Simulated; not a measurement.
## Cs on Pt(111): change of the work function

How does one ordered layer of Cs (fcc site) change the work function of Pt(111), and what dipole does each adsorbate carry?

Main program and level: unnamed code; plane-wave DFT, PBE, built-in PAW.

**1. The structure**

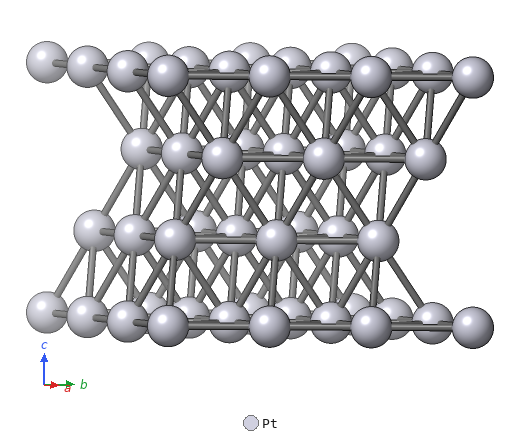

The starting structure, seen from the side, with the c axis up (platinum light grey). 3×3×1 cells are drawn. Some periodic images of atoms are drawn too.

The cell holds 4 atoms: 4 Pt. Its edges and angles: a = 2.772 Å, b = 2.772 Å, c = 24.790 Å, α = 90.0°, β = 90.0°, γ = 60.0°. Vacuum lies along c.

**2. The clean slab**

The bare slab comes first, as the zero from which every change is counted. The two lowest layers are held at bulk places and the upper ones relax. The dipole correction removes the false field that a one-sided slab makes across the periodic vacuum, so each face gets a flat vacuum level of its own.

input.yaml reads:

```yaml
crystal:
  lattice:
    - [2.7718585823, 0.0, 0.0]
    - [1.3859292911, 2.4004999479, 0.0]
    - [0.0, 0.0, 24.7896391657]
  atoms:
    - { symbol: Pt, position: [0.0, 0.0, 0.3630549013] }
    - { symbol: Pt, position: [0.3333333333, 0.3333333333, 0.4543516338] }
    - { symbol: Pt, position: [0.6666666667, 0.6666666667, 0.5456483662] }
    - { symbol: Pt, position: [0.0, 0.0, 0.6369450987] }
kpoints:
  mp_grid: { grid: [12, 12, 1] }
hamiltonian:
  xc: pbe
scf:
  occupations: { method: fermi_dirac, width: 0.1 }
  convergence: { dr2_threshold: 1.0e-08 }
efield:
  axis: 3
  dipole_correction: true
  ramp_position: 0.97
  ramp_width: 0.06
relax:
  f_tol: 0.02
  max_steps: 60
  constraints: [{ sites: [0, 1] }]
output:
  write_potential: true
  write_density: true
  volumetric_format: npy
```

On the command line:

```console
$ dft run input.yaml --threads 4 --pin off --max-ram 6144MiB --backend cpu --events-out ev --progress --plain --runs-dir out
```

Numbers of over 12 decimals in the logs are rounded to 6 here.

Log:

```text
Engine: dft, aarch64-unknown-linux-gnu
Pseudopotentials: kind: paw
Pseudopotential: Pt, paw, valence charge 18, recommended cutoff 420 eV (normal), Pt.paw
Functional definition: PBE
  parameter kappa = 0.804
  parameter beta = 0.066725
  exchange = pbe_x(kappa = kappa, mu = beta*pi^2/3)
  correlation = pbe_c(beta = beta)
Crystal: 4 atoms, lattice volume = 164.946 Å³
Basis set: ecut = 420 eV, 3263 PW (Γ), exchange–correlation on 40×40×360 points (8 copies of the dense FFT grid, shifted against one another)
Bands: 44, of which v1, the nominal top of the filled ones, is band 36 counted from 1 (35 counted from 0)
Symmetry: 6 space group operations
k-points: 19 of 144 (time reversal used)
Non-local potential: Pt, projectors of the file, l = 0: 3, l = 1: 2, l = 2: 2, l = 3: 1
PAW form: soft (Blöchl's): semilocal exchange-correlation on the pseudo side does not see the compensation charge
PAW one-centre angular grid: Pt, 590 points (default); XC on 64 Gauss nodes
Initial density: superposition of atomic densities (neutral atoms: chi_scale 0, normalization atom), corrected by the library's trained network
Initial wavefunctions: pseudopotential atomic-orbital guess
Functional: x = pbe(κ = 0.804, μ = 0.219515), c = pbe(β = 0.066725)
SCF iter   1: F=—  HF=-50090.991717 eV  |F-HF|=—  |Δ(HF+E_count)|=         —  Δρ=5.75e-3  dr2=3.09e-1  ethr=1.77e-3  p=-0.000 e·Å  D=-7.16e-15 V/Å  ΔV_dip=0.00 eV  dr2_dipole=3.81e-7  V_vac-E_F(+/−)=5.23/5.23 eV  ⟨swp⟩=8.8  Hψ=3876  notcnv=0  defer=3
efield: sawtooth ramp at fractional position 0.9700 (set: `efield.ramp_position`, or a place that a band, a saddle search or an elastic batch's reference lends), width 0.0600; the density the first Hamiltonian is built on has a dipole p = -0.000 e·Å; the dipole correction subtracts the counter field D = -7.16e-15 V/Å, which shifts the + side's vacuum level by +0.00 eV against the − side's; the planar-averaged density in the ramp window peaks in size at 7.4e-6 e/Å³
preconditioner: auto → LDOS  [metal: Δε(μ)=0.021 eV  Ē_g=7.789 eV  σ=0.100 eV  W_gap=0.05  n_scr=18 (ndim 8)  ℏωp=18.3 eV  f_vac=0.582  D(μ)=6.47/eV (n_scr^D=38)  β→1.0]
SCF iter   2: F=—  HF=-50090.990102 eV  |F-HF|=—  |Δ(HF+E_count)|=   1.61e-3  Δρ=3.29e-3  dr2=3.42e-2  ethr=4.29e-4  p=-0.000 e·Å  D=-9.35e-6 V/Å  ΔV_dip=0.00 eV  dr2_dipole=9.91e-8  V_vac-E_F(+/−)=5.71/5.71 eV  ⟨swp⟩=2.5  Hψ=1067  notcnv=0  defer=17
SCF iter   3: F=—  HF=-50090.987444 eV  |F-HF|=—  |Δ(HF+E_count)|=   2.66e-3  Δρ=1.41e-3  dr2=2.98e-2  ethr=4.75e-5  p=0.000 e·Å  D=7.75e-6 V/Å  ΔV_dip=-0.00 eV  dr2_dipole=2.74e-8  V_vac-E_F(+/−)=5.60/5.60 eV  ⟨swp⟩=2.6  Hψ=1528  notcnv=0  defer=17
SCF iter   4: F=—  HF=-50090.985222 eV  |F-HF|=—  |Δ(HF+E_count)|=   2.22e-3  Δρ=6.04e-4  dr2=1.66e-3  ethr=4.14e-5  p=-0.000 e·Å  D=-5.42e-7 V/Å  ΔV_dip=0.00 eV  dr2_dipole=9.16e-11  V_vac-E_F(+/−)=5.69/5.69 eV  ⟨swp⟩=2.1  Hψ=1183  notcnv=0  defer=17
SCF iter   5: F=—  HF=-50090.985125 eV  |F-HF|=—  |Δ(HF+E_count)|=   9.70e-5  Δρ=2.71e-4  dr2=8.45e-5  ethr=2.30e-6  p=-0.000 e·Å  D=-3.90e-7 V/Å  ΔV_dip=0.00 eV  dr2_dipole=9.10e-10  V_vac-E_F(+/−)=5.68/5.68 eV  ⟨swp⟩=2.7  Hψ=1289  notcnv=0  defer=17
SCF iter   6: F=—  HF=-50090.985171 eV  |F-HF|=—  |Δ(HF+E_count)|=   4.56e-5  Δρ=4.16e-5  dr2=6.87e-6  ethr=1.17e-7  p=-0.000 e·Å  D=-3.58e-7 V/Å  ΔV_dip=0.00 eV  dr2_dipole=4.46e-10  V_vac-E_F(+/−)=5.66/5.66 eV  ⟨swp⟩=2.3  Hψ=1289  notcnv=0  defer=17
SCF iter   7: F=—  HF=-50090.985173 eV  |F-HF|=—  |Δ(HF+E_count)|=   1.85e-6  Δρ=1.19e-5  dr2=1.38e-7  ethr=9.54e-9  p=-0.000 e·Å  D=-5.42e-8 V/Å  ΔV_dip=0.00 eV  dr2_dipole=9.52e-11  V_vac-E_F(+/−)=5.66/5.66 eV  ⟨swp⟩=2.1  Hψ=1237  notcnv=0  defer=15
SCF iter   8: F=-50090.985173 eV  HF=-50090.985173 eV  |F-HF|=5.49e-8  |Δ(HF+E_count)|=   2.85e-7  Δρ=3.95e-6  dr2=8.81e-9  ethr=1.39e-11  p=-0.000 e·Å  D=-3.69e-9 V/Å  ΔV_dip=0.00 eV  dr2_dipole=1.60e-11  V_vac-E_F(+/−)=5.66/5.66 eV  ⟨swp⟩=8.6  Hψ=6861  notcnv=0
SCF 1 converged in 8 iterations: F = -50090.985173 eV  dr2 = 8.81e-9
  greatest PAW one-centre occupation: 1.000 electrons in one spin orbital (limit 2), on the Pt atom at site 2 (counted from 0), in its partial waves of l = 0
relax step   1: F+E_penalty+E_count = -50090.98517332 eV  Δ(F+E_penalty+E_count) = +0.000e0 eV  max|allowed force component| = 4.882e-1 eV/Å  Δτ_max = 0.0000 Å  (8 SCF iters, accepted)
Initial density: handed on by an earlier stage of this run
Initial wavefunctions: those handed on with the density
iter 1 solved again at ethr=6.41e-4 eV; its pass at ethr=3.10e-3 eV (dr2=4.62e-1 eV) is discarded
SCF iter   1: F=—  HF=-50091.029097 eV  |F-HF|=—  |Δ(HF+E_count)|=         —  Δρ=1.16e-2  dr2=4.80e-1  ethr=6.41e-4  p=0.000 e·Å  D=2.66e-7 V/Å  ΔV_dip=-0.00 eV  dr2_dipole=1.45e-1  V_vac-E_F(+/−)=5.71/5.71 eV  ⟨swp⟩=1.3  Hψ=3370  notcnv=0  defer=8
efield: sawtooth ramp at fractional position 0.9700 (set: `efield.ramp_position`, or a place that a band, a saddle search or an elastic batch's reference lends), width 0.0600; the density the first Hamiltonian is built on has a dipole p = 0.000 e·Å; the dipole correction subtracts the counter field D = 2.66e-7 V/Å, which shifts the + side's vacuum level by -0.00 eV against the − side's; the planar-averaged density in the ramp window peaks in size at 3.0e-6 e/Å³
preconditioner: auto → LDOS  [metal: Δε(μ)=0.019 eV  Ē_g=7.721 eV  σ=0.100 eV  W_gap=0.05  n_scr=18 (ndim 8)  ℏωp=18.3 eV  f_vac=0.575  D(μ)=6.64/eV (n_scr^D=50)  β→1.0]
SCF iter   2: F=—  HF=-50091.023852 eV  |F-HF|=—  |Δ(HF+E_count)|=   5.24e-3  Δρ=5.67e-3  dr2=1.45e-1  ethr=6.41e-4  p=0.004 e·Å  D=4.87e-3 V/Å  ΔV_dip=-0.12 eV  dr2_dipole=2.41e-2  V_vac-E_F(+/−)=5.55/5.67 eV  ⟨swp⟩=2.2  Hψ=1413  notcnv=0  defer=8
SCF iter   3: F=—  HF=-50091.004026 eV  |F-HF|=—  |Δ(HF+E_count)|=   1.98e-2  Δρ=2.86e-3  dr2=4.20e-2  ethr=2.02e-4  p=-0.007 e·Å  D=-7.20e-3 V/Å  ΔV_dip=0.18 eV  dr2_dipole=8.42e-5  V_vac-E_F(+/−)=5.86/5.68 eV  ⟨swp⟩=2.5  Hψ=1442  notcnv=0  defer=8
SCF iter   4: F=—  HF=-50090.997103 eV  |F-HF|=—  |Δ(HF+E_count)|=   6.92e-3  Δρ=9.64e-4  dr2=2.01e-3  ethr=5.84e-5  p=-0.003 e·Å  D=-3.38e-3 V/Å  ΔV_dip=0.08 eV  dr2_dipole=4.64e-5  V_vac-E_F(+/−)=5.76/5.68 eV  ⟨swp⟩=2.2  Hψ=1278  notcnv=0  defer=9
SCF iter   5: F=—  HF=-50090.996566 eV  |F-HF|=—  |Δ(HF+E_count)|=   5.37e-4  Δρ=2.91e-4  dr2=3.62e-4  ethr=2.79e-6  p=-0.003 e·Å  D=-2.80e-3 V/Å  ΔV_dip=0.07 eV  dr2_dipole=2.93e-5  V_vac-E_F(+/−)=5.74/5.68 eV  ⟨swp⟩=2.4  Hψ=1502  notcnv=0  defer=14
[...]
SCF iter   5: F=—  HF=-50091.007567 eV  |F-HF|=—  |Δ(HF+E_count)|=   1.08e-4  Δρ=1.80e-4  dr2=2.14e-4  ethr=1.16e-6  p=-0.001 e·Å  D=-7.97e-4 V/Å  ΔV_dip=0.02 eV  dr2_dipole=3.83e-6  V_vac-E_F(+/−)=5.69/5.67 eV  ⟨swp⟩=3.1  Hψ=1402  notcnv=0  defer=18
SCF iter   6: F=—  HF=-50091.007565 eV  |F-HF|=—  |Δ(HF+E_count)|=   1.81e-6  Δρ=9.20e-5  dr2=5.87e-5  ethr=2.97e-7  p=-0.001 e·Å  D=-1.00e-3 V/Å  ΔV_dip=0.02 eV  dr2_dipole=6.27e-8  V_vac-E_F(+/−)=5.70/5.67 eV  ⟨swp⟩=1.1  Hψ=836  notcnv=0  defer=18
SCF iter   7: F=—  HF=-50091.007553 eV  |F-HF|=—  |Δ(HF+E_count)|=   1.18e-5  Δρ=3.49e-5  dr2=1.06e-5  ethr=8.15e-8  p=-0.001 e·Å  D=-1.10e-3 V/Å  ΔV_dip=0.03 eV  dr2_dipole=8.90e-8  V_vac-E_F(+/−)=5.70/5.67 eV  ⟨swp⟩=1.2  Hψ=849  notcnv=0  defer=18
SCF iter   8: F=—  HF=-50091.007547 eV  |F-HF|=—  |Δ(HF+E_count)|=   6.41e-6  Δρ=1.21e-5  dr2=9.31e-7  ethr=1.47e-8  p=-0.001 e·Å  D=-1.07e-3 V/Å  ΔV_dip=0.03 eV  dr2_dipole=4.31e-9  V_vac-E_F(+/−)=5.70/5.67 eV  ⟨swp⟩=1.3  Hψ=862  notcnv=0  defer=18
SCF iter   9: F=—  HF=-50091.007565 eV  |F-HF|=—  |Δ(HF+E_count)|=   1.86e-5  Δρ=4.45e-6  dr2=4.79e-8  ethr=1.29e-9  p=-0.001 e·Å  D=-1.05e-3 V/Å  ΔV_dip=0.03 eV  dr2_dipole=1.77e-11  V_vac-E_F(+/−)=5.70/5.67 eV  ⟨swp⟩=2.0  Hψ=1206  notcnv=0  defer=17
SCF iter  10: F=-50091.007565 eV  HF=-50091.007565 eV  |F-HF|=8.49e-9  |Δ(HF+E_count)|=   3.09e-8  Δρ=1.25e-6  dr2=6.34e-9  ethr=1.39e-11  p=-0.001 e·Å  D=-1.05e-3 V/Å  ΔV_dip=0.03 eV  dr2_dipole=6.37e-10  V_vac-E_F(+/−)=5.70/5.67 eV  ⟨swp⟩=10.8  Hψ=6133  notcnv=0
SCF 3 converged in 10 iterations: F = -50091.007565 eV  dr2 = 6.34e-9
relax step   3: F+E_penalty+E_count = -50091.00756550 eV  Δ(F+E_penalty+E_count) = -1.103e-2 eV  max|allowed force component| = 7.115e-2 eV/Å  Δτ_max = 0.0918 Å  (10 SCF iters, accepted)
SCF iter   1: F=—  HF=-50091.008192 eV  |F-HF|=—  |Δ(HF+E_count)|=         —  Δρ=8.74e-4  dr2=5.06e-3  ethr=8.17e-5  p=-0.001 e·Å  D=-1.05e-3 V/Å  ΔV_dip=0.03 eV  dr2_dipole=1.69e-3  V_vac-E_F(+/−)=5.70/5.68 eV  ⟨swp⟩=2.1  Hψ=1462  notcnv=0  defer=18
efield: sawtooth ramp at fractional position 0.9700 (set: `efield.ramp_position`, or a place that a band, a saddle search or an elastic batch's reference lends), width 0.0600; the density the first Hamiltonian is built on has a dipole p = -0.001 e·Å; the dipole correction subtracts the counter field D = -1.05e-3 V/Å, which shifts the + side's vacuum level by +0.03 eV against the − side's; the planar-averaged density in the ramp window peaks in size at 2.0e-6 e/Å³
preconditioner: auto → LDOS  [metal: Δε(μ)=0.023 eV  Ē_g=7.759 eV  σ=0.100 eV  W_gap=0.06  n_scr=18 (ndim 8)  ℏωp=18.3 eV  f_vac=0.578  D(μ)=6.69/eV (n_scr^D=50)  β→1.0]
SCF iter   2: F=—  HF=-50091.008116 eV  |F-HF|=—  |Δ(HF+E_count)|=   7.63e-5  Δρ=3.88e-4  dr2=1.13e-3  ethr=7.03e-6  p=-0.001 e·Å  D=-6.34e-4 V/Å  ΔV_dip=0.02 eV  dr2_dipole=3.13e-4  V_vac-E_F(+/−)=5.69/5.67 eV  ⟨swp⟩=2.1  Hψ=1263  notcnv=0  defer=18
SCF iter   3: F=—  HF=-50091.008027 eV  |F-HF|=—  |Δ(HF+E_count)|=   8.81e-5  Δρ=2.54e-4  dr2=3.19e-4  ethr=1.57e-6  p=-0.002 e·Å  D=-1.78e-3 V/Å  ΔV_dip=0.04 eV  dr2_dipole=1.14e-6  V_vac-E_F(+/−)=5.72/5.67 eV  ⟨swp⟩=2.1  Hψ=1334  notcnv=0  defer=18
SCF iter   4: F=—  HF=-50091.007979 eV  |F-HF|=—  |Δ(HF+E_count)|=   4.87e-5  Δρ=5.52e-5  dr2=1.73e-5  ethr=4.43e-7  p=-0.001 e·Å  D=-1.25e-3 V/Å  ΔV_dip=0.03 eV  dr2_dipole=8.32e-7  V_vac-E_F(+/−)=5.70/5.67 eV  ⟨swp⟩=2.6  Hψ=1384  notcnv=0  defer=18
SCF iter   5: F=—  HF=-50091.007980 eV  |F-HF|=—  |Δ(HF+E_count)|=   1.25e-6  Δρ=2.60e-5  dr2=4.55e-6  ethr=2.40e-8  p=-0.001 e·Å  D=-1.28e-3 V/Å  ΔV_dip=0.03 eV  dr2_dipole=1.21e-7  V_vac-E_F(+/−)=5.70/5.67 eV  ⟨swp⟩=2.7  Hψ=1356  notcnv=0  defer=18
SCF iter   6: F=—  HF=-50091.007983 eV  |F-HF|=—  |Δ(HF+E_count)|=   2.75e-6  Δρ=1.36e-5  dr2=1.32e-6  ethr=6.32e-9  p=-0.001 e·Å  D=-1.27e-3 V/Å  ΔV_dip=0.03 eV  dr2_dipole=2.79e-9  V_vac-E_F(+/−)=5.70/5.67 eV  ⟨swp⟩=1.2  Hψ=826  notcnv=0  defer=18
SCF iter   7: F=—  HF=-50091.007983 eV  |F-HF|=—  |Δ(HF+E_count)|=   1.03e-7  Δρ=5.23e-6  dr2=2.30e-7  ethr=1.84e-9  p=-0.001 e·Å  D=-1.26e-3 V/Å  ΔV_dip=0.03 eV  dr2_dipole=3.75e-9  V_vac-E_F(+/−)=5.70/5.67 eV  ⟨swp⟩=1.2  Hψ=830  notcnv=0  defer=18
SCF iter   8: F=—  HF=-50091.007983 eV  |F-HF|=—  |Δ(HF+E_count)|=   2.13e-8  Δρ=1.98e-6  dr2=1.77e-8  ethr=3.19e-10  p=-0.001 e·Å  D=-1.27e-3 V/Å  ΔV_dip=0.03 eV  dr2_dipole=2.49e-10  V_vac-E_F(+/−)=5.70/5.67 eV  ⟨swp⟩=1.3  Hψ=909  notcnv=0  defer=18
SCF iter   9: F=-50091.007983 eV  HF=-50091.007983 eV  |F-HF|=3.28e-9  |Δ(HF+E_count)|=   1.65e-8  Δρ=5.76e-7  dr2=7.83e-10  ethr=1.39e-11  p=-0.001 e·Å  D=-1.27e-3 V/Å  ΔV_dip=0.03 eV  dr2_dipole=4.15e-12  V_vac-E_F(+/−)=5.70/5.67 eV  ⟨swp⟩=9.9  Hψ=5738  notcnv=0
SCF 4 converged in 9 iterations: F = -50091.007983 eV  dr2 = 7.83e-10
relax step   4: F+E_penalty+E_count = -50091.00798290 eV  Δ(F+E_penalty+E_count) = -4.174e-4 eV  max|allowed force component| = 3.487e-4 eV/Å  Δτ_max = 0.0131 Å  (9 SCF iters, accepted)
NSCF: frozen V_eff on 19 k-points
the band table was solved once a step of the walk had ended and its energy, with any forces and stress, was formed, with the checks that follow a solve (4584 applications of the Hamiltonian). They found nothing against the state; the energy, forces and stress were not computed again (output.eigenvalues in the input reference)
SCF converged after 9 iterations
Free energy (F): -50091.007983 eV
Harris-Foulkes:  -50091.007983 eV  (|F-HF|=3.28e-9)
Internal energy: -50090.790083 eV  (E = F + TS)
E sigma→0 (E₀):  -50090.899033 eV
Entropy (-TS):   -0.217900 eV (-54.475 meV/atom)
Fermi energy:    4.900471 eV
Dipole field:    D = -0.001269 V/Å  (p = -0.001156 e·Å, saw-weighted, corrected)
Work function:   Φ+ = 5.7030 eV   Φ− = 5.6716 eV
Levels:          The Fermi level and band energies are counted from a zero that moves with the ramp; work functions are not
--- Per-component energies (eV) ---
  E_band       = -1818.910560
  E_kinetic    = 2546.761399
  E_local      = -123966.042925  (includes V_loc(G=0)·N_el)
  E_nonlocal   = 800.189997
  E_hartree    = 60581.101335
  E_xc         = -1044.614578
  E_vxc        = -1207.827318  (∫ρ·V_xc dr)
  E_paw        = -37816.082999  (= ΣΔE_a)
  E_vpaw       = -1154.195293  (= ΣTr[D̂ρ^β])
  E_aug_tail   = 0.000812  (compensation charges beyond the density's cutoff)
  E_efield     = 0.000001  (sawtooth field / dipole correction)
  E_vefield    = 0.003642  (∫n·V_field dr)
  E_ewald      = 48807.896875
  E_smearing   = -0.217900  (= −TS)
  E_closure    = -0.000000  (closes the sum)
  Σ components = -50091.007983   (vs F -50091.007983, Δ=0.00e0)
--- Forces (eV/Å), atoms counted from 1 ---
  atom   1  Pt    -0.00000000    -0.00000000    -0.48014120
  atom   2  Pt     0.00000000    -0.00000000     0.47992532
  atom   3  Pt    -0.00000000    -0.00000000     0.00034872
  atom   4  Pt     0.00000000     0.00000000    -0.00014185
  max |Σ_I F_I| component: 9.01e-6 eV/Å
--- Band table (eV; the first three rows and the last of 19) ---
  k-point 0: bands = [... 32 lower, 3.3721, 3.7295, 3.7295, 4.4538, 4.4538, 4.4677, 4.8736, 4.8736, ... 4 higher]
  k-point 1: bands = [... 32 lower, 3.2564, 3.5694, 3.7370, 3.8498, 4.2372, 4.4477, 4.8839, 5.4119, ... 4 higher]
  k-point 2: bands = [... 32 lower, 3.0456, 3.1540, 3.4980, 3.7132, 4.4250, 4.6025, 4.9064, 6.3631, ... 4 higher]
  k-point 18: bands = [... 32 lower, 4.2535, 4.5924, 4.6084, 4.6216, 9.8513, 9.8824, 9.8903, 10.6257, ... 4 higher]
--- Relaxed structure (4 steps of the walk, 4 accepted, 0 SCFs on fresh bases) ---
  F+E_penalty+E_count = -50091.00798290 eV   max|allowed force component| = 3.487e-4 eV/Å
  atoms:
    - { symbol: Pt, position: [0.0, 0.0, 0.363055] }
    - { symbol: Pt, position: [0.333333, 0.333333, 0.454352] }
    - { symbol: Pt, position: [0.666667, 0.666667, 0.547405] }
    - { symbol: Pt, position: [1.786073762132227e-18, -8.930368810661091e-19, 0.641619] }
```

Wall time 18 s (4 threads of Arm Neoverse V1, shared host); peak memory 0.48 GiB.

Step by step:

```
step  energy less that of the first step (eV)  largest force component (eV/Å)
   1                                   0.0000                          0.4882
   2                                  -0.0114                          0.3306
   3                                  -0.0224                          0.0711
   4                                  -0.0228                          0.0003
```

The run keeps the 6 symmetry operations that it works with, so distortions that break them were not tested.

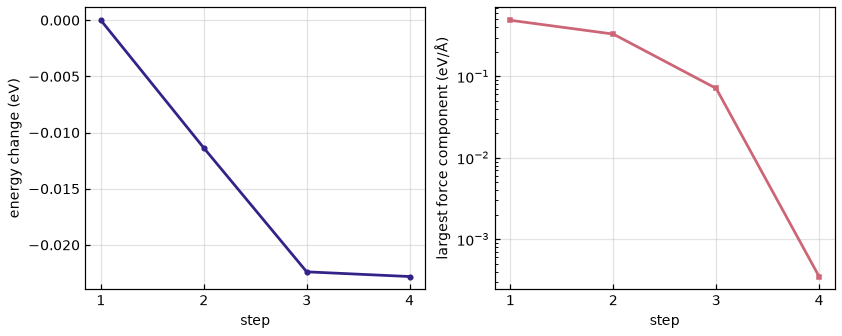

Energy and largest force along the relaxation.

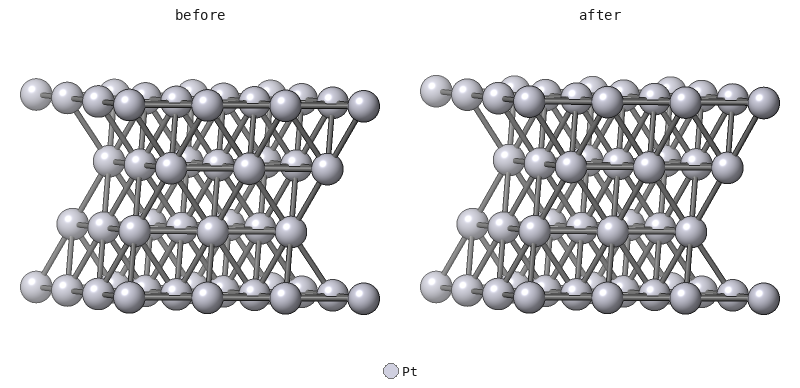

The structure before and after the relaxation, drawn at the same scale.

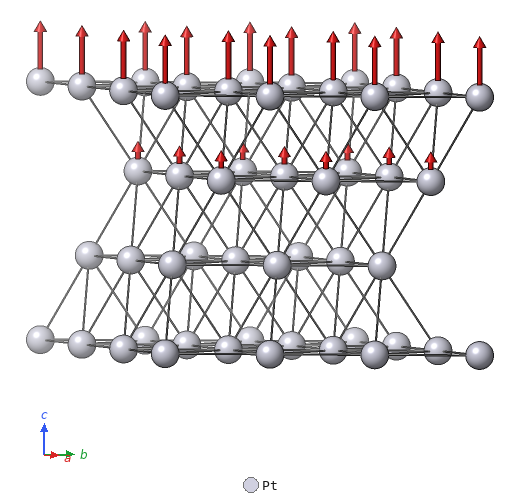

Displacements in the relaxation, exaggerated; the longest in the cell stands for 0.12 Å. 3×3×1 cells are drawn. Some periodic images of atoms are drawn too.

The atoms that moved most (Å):

```
atom     dx     dy     dz  length
 Pt4  0.000  0.000  0.116   0.116
 Pt3  0.000  0.000  0.044   0.044
```

The relaxed structure:

```xyz
4
Lattice="2.7719 0.0000 0.0000 1.3859 2.4005 0.0000 0.0000 0.0000 24.7896" Properties=species:S:1:pos:R:3
Pt    0.0000    0.0000    9.0000
Pt    1.3859    0.8002   11.2632
Pt    2.7719    1.6003   13.5700
Pt    0.0000    0.0000   15.9055
```

This step gave:

- energy at zero smearing: -50090.8990 eV
- work function, upper face: 5.703 eV
- work function, lower face: 5.672 eV
- dipole along the normal: -0.001156 e·Å
- step between the vacuum levels: 0.03145 eV

Running mean over 2.263 Å of the planar mean; the ramp of the sawtooth is left out. Electron's electrostatic potential energy less the Fermi level against z:

```
z (Å)  electron's electrostatic potential energy less the Fermi level (eV)
    4                                                                 5.67
    5                                                                 5.67
    6                                                                 5.61
    7                                                                 4.60
    8                                                                -4.97
    9                                                                -11.6
   10                                                                -12.1
   11                                                                -12.2
   12                                                                -11.8
   13                                                                -11.9
   14                                                                -11.8
   15                                                                -11.2
   16                                                                -11.3
   17                                                                -3.69
   18                                                                 4.90
   19                                                                 5.66
   20                                                                 5.70
   21                                                                 5.70
```

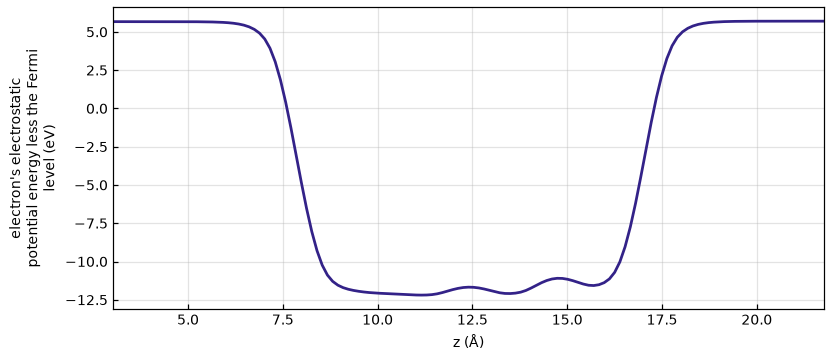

Electron's electrostatic potential energy less the Fermi level against z.

The relaxation took 4 steps and lowered the energy by 0.023 eV; the largest force on the free atoms ends at 3.5e-4 eV/Å.

The work function of the upper face is 5.70 eV.

(Continued in part 2 of 3.)

[Logs are printed without paths, hosts, clocks, repeated set-up lines and the standing remarks that a program may print on its own settings, such as how far it seeks lower states.]

[Hosts, paths, dates, database ids (printed as entryN), source tags and the programs' standing remarks are cut or masked in the printed files.]

[Maps of the electrostatic potential energy from the program leave out the sawtooth potential of an applied field or a dipole correction, so their vacuum need not be flat; planar profiles and work functions include it.]
